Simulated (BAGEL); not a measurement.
**Si3H6 (cyclo-(SiH2)3) at HF/STO-3G (density fitting with qzvpp-jkfit)**

Aim: the energy change on altering one bond length of Si3H6 (cyclo-(SiH2)3) at HF/STO-3G (density fitting with qzvpp-jkfit), from 2 runs. 

Program for the calculation: BAGEL 1.2.2.

## Step 1: The structure to begin with

Si3H6: 9 atoms, total charge 0, spin state singlet. The coordinates come from a GFN2-xTB relaxation.

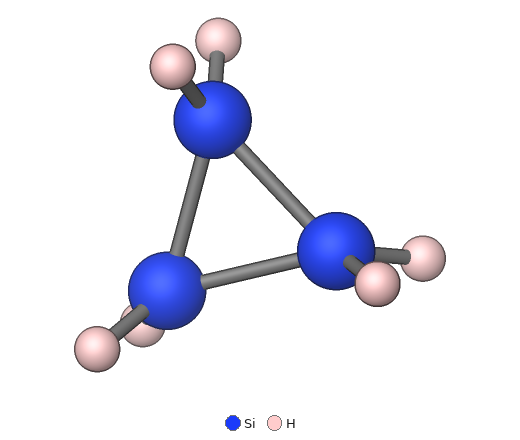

Viewed from a chosen angle; silicon blue, hydrogen pink.

## Step 2: The energy at HF/STO-3G (density fitting with qzvpp-jkfit)

input.json reads:

```json
{ "bagel" : [

{
  "title" : "molecule",
  "basis" : "sto-3g",
  "df_basis" : "qzvpp-jkfit",
  "angstrom" : "true",
  "geometry" : [
    { "atom" : "Si", "xyz" : [      -1.134740,       0.093590,       0.729030 ] },
    { "atom" : "H", "xyz" : [      -2.144300,      -0.949710,       0.933370 ] },
    { "atom" : "H", "xyz" : [      -1.610690,       1.252820,       1.488970 ] },
    { "atom" : "Si", "xyz" : [      -0.009500,       0.334880,      -1.310440 ] },
    { "atom" : "H", "xyz" : [       0.251600,       1.656030,      -1.889910 ] },
    { "atom" : "H", "xyz" : [      -0.284950,      -0.545230,      -2.450430 ] },
    { "atom" : "Si", "xyz" : [       1.143480,      -0.425770,       0.580200 ] },
    { "atom" : "H", "xyz" : [       2.167140,       0.391340,       1.238270 ] },
    { "atom" : "H", "xyz" : [       1.621950,      -1.807950,       0.680950 ] }
  ]
},

{
  "title" : "hf"
},

{
  "title" : "print",
  "file" : "orbitals.molden",
  "orbitals" : "true"
}

]}
```

On the command line:

```bash
$ BAGEL_NUM_THREADS=1 BAGEL input.json > input.out
```

What it wrote:

```text
* using 1 threads per process

  ===============================================================
  ===============================================================

  *** Geometry ***

  { "atom" : "Si", "xyz" : [     -2.144348,      0.176859,      1.377667 ] },
  { "atom" : "H", "xyz" : [     -4.052140,     -1.794692,      1.763814 ] },
  { "atom" : "H", "xyz" : [     -3.043763,      2.367487,      2.813746 ] },
  { "atom" : "Si", "xyz" : [     -0.017952,      0.632831,     -2.476373 ] },
  { "atom" : "H", "xyz" : [      0.475455,      3.129443,     -3.571412 ] },
  { "atom" : "H", "xyz" : [     -0.538477,     -1.030335,     -4.630642 ] },
  { "atom" : "Si", "xyz" : [      2.160864,     -0.804589,      1.096419 ] },
  { "atom" : "H", "xyz" : [      4.095301,      0.739525,      2.339991 ] },
  { "atom" : "H", "xyz" : [      3.065041,     -3.416530,      1.286809 ] },

  Number of auxiliary basis functions:      492

  Since a DF basis is specified, we compute 2- and 3-index integrals:
    o Being stored without compression. Storage requirement is 0.004 GB

  Number of basis functions:       33
  Number of electrons      :       48

    * METHOD: MOLECULE                             0.43

  *** RHF ***

  === Nuclear Repulsion ===
   191.9339213862

      * DIIS with orbital gradients will be used.

  === RHF iteration (sto-3g) ===
      0       -860.21640473          0.00528886           0.05
      1       -860.23566327          0.00129236           0.07
      2       -860.23692015          0.00026070           0.05
      3       -860.23698798          0.00004400           0.05
      4       -860.23699090          0.00000781           0.05
      5       -860.23699099          0.00000064           0.04
      6       -860.23699099          0.00000006           0.05
      7       -860.23699099          0.00000001           0.04
      8       -860.23699099          0.00000000           0.04
    * SCF iteration converged.

    * Permanent dipole moment:
           (    0.001425,    -0.003268,     0.002308) a.u.

    * METHOD: HF                                   0.65

    * METHOD: PRINT                                0.00

  ===============================================================
```

Run time: 1.6 s. Hardware: 1 thread of Intel Xeon at 2.50GHz (Skylake/Cascade Lake), shared host.

## Step 3: The distorted shape

job.json reads:

```json
{ "bagel" : [

{
  "title" : "molecule",
  "basis" : "sto-3g",
  "df_basis" : "qzvpp-jkfit",
  "angstrom" : true,
  "geometry" : [
    { "atom" : "Si", "xyz" : [      -0.997006,       0.533673,       1.299061 ] },
    { "atom" : "H", "xyz" : [      -2.006566,      -0.509627,       1.503401 ] },
    { "atom" : "H", "xyz" : [      -1.472956,       1.692903,       2.059001 ] },
    { "atom" : "Si", "xyz" : [       0.128234,       0.774963,      -0.740409 ] },
    { "atom" : "H", "xyz" : [       0.389334,       2.096113,      -1.319879 ] },
    { "atom" : "H", "xyz" : [      -0.284950,      -0.545230,      -2.450430 ] },
    { "atom" : "Si", "xyz" : [       1.281214,       0.014313,       1.150231 ] },
    { "atom" : "H", "xyz" : [       2.304874,       0.831423,       1.808301 ] },
    { "atom" : "H", "xyz" : [       1.759684,      -1.367867,       1.250981 ] }
  ]
},

{
  "title" : "hf"
},

{
  "title" : "print",
  "file" : "orbitals.molden",
  "orbitals" : true
}

]}
```

On the command line:

```bash
$ BAGEL_NUM_THREADS=1 BAGEL job.json > job.out
```

What it wrote:

```text
* using 1 threads per process

  ===============================================================
  ===============================================================

  *** Geometry ***

  { "atom" : "Si", "xyz" : [     -1.884068,      1.008496,      2.454870 ] },
  { "atom" : "H", "xyz" : [     -3.791860,     -0.963055,      2.841016 ] },
  { "atom" : "H", "xyz" : [     -2.783483,      3.199123,      3.890948 ] },
  { "atom" : "Si", "xyz" : [      0.242327,      1.464468,     -1.399170 ] },
  { "atom" : "H", "xyz" : [      0.735735,      3.961079,     -2.494210 ] },
  { "atom" : "H", "xyz" : [     -0.538477,     -1.030335,     -4.630642 ] },
  { "atom" : "Si", "xyz" : [      2.421144,      0.027048,      2.173622 ] },
  { "atom" : "H", "xyz" : [      4.355581,      1.571162,      3.417194 ] },
  { "atom" : "H", "xyz" : [      3.325321,     -2.584894,      2.364011 ] },

  Number of auxiliary basis functions:      492

  Since a DF basis is specified, we compute 2- and 3-index integrals:
    o Being stored without compression. Storage requirement is 0.004 GB

  Number of basis functions:       33
  Number of electrons      :       48

    * METHOD: MOLECULE                             0.45

  *** RHF ***

  === Nuclear Repulsion ===
   189.4621471888

      * DIIS with orbital gradients will be used.

  === RHF iteration (sto-3g) ===
      0       -860.03418057          0.00959983           0.05
      1       -860.09136373          0.00296727           0.05
      2       -860.09613837          0.00079562           0.05
      3       -860.09678504          0.00019743           0.05
      4       -860.09682186          0.00006422           0.05
      5       -860.09682700          0.00000930           0.05
      6       -860.09682710          0.00000106           0.05
      7       -860.09682710          0.00000022           0.05
      8       -860.09682710          0.00000003           0.05
      9       -860.09682710          0.00000001           0.04
    * SCF iteration converged.

    * Permanent dipole moment:
           (   -0.070156,    -0.207961,    -0.376720) a.u.

    * METHOD: HF                                   0.65

    * METHOD: PRINT                                0.00

  ===============================================================
```

Run time: 1.7 s. Hardware: 1 thread of Intel Xeon at 2.50GHz (Skylake/Cascade Lake), shared host.

## Step 4: Outcome

At HF/STO-3G (density fitting with qzvpp-jkfit):

```
                                                          quantity          value
                                         first shape: total energy  -860.23699 Eh
                                        first shape: dipole moment         0.01 D
                                          first shape: HOMO energy       -6.18 eV
                                          first shape: LUMO energy        9.76 eV
                                        first shape: HOMO–LUMO gap       15.94 eV
                                     distorted shape: total energy  -860.09683 Eh
                                    distorted shape: dipole moment         1.11 D
                                      distorted shape: HOMO energy       -5.89 eV
                                      distorted shape: LUMO energy        6.07 eV
                                    distorted shape: HOMO–LUMO gap       11.97 eV
energy change with the Si4–H6 bond stretched from 1.466 to 2.200 Å       3.814 eV
```

With the Si4–H6 bond stretched from 1.466 to 2.200 Å the energy rises by 3.81 eV (368 kJ/mol). The first shape isn't relaxed at this level, so the change isn't measured from a minimum. The minimal basis adds a large error of its own.
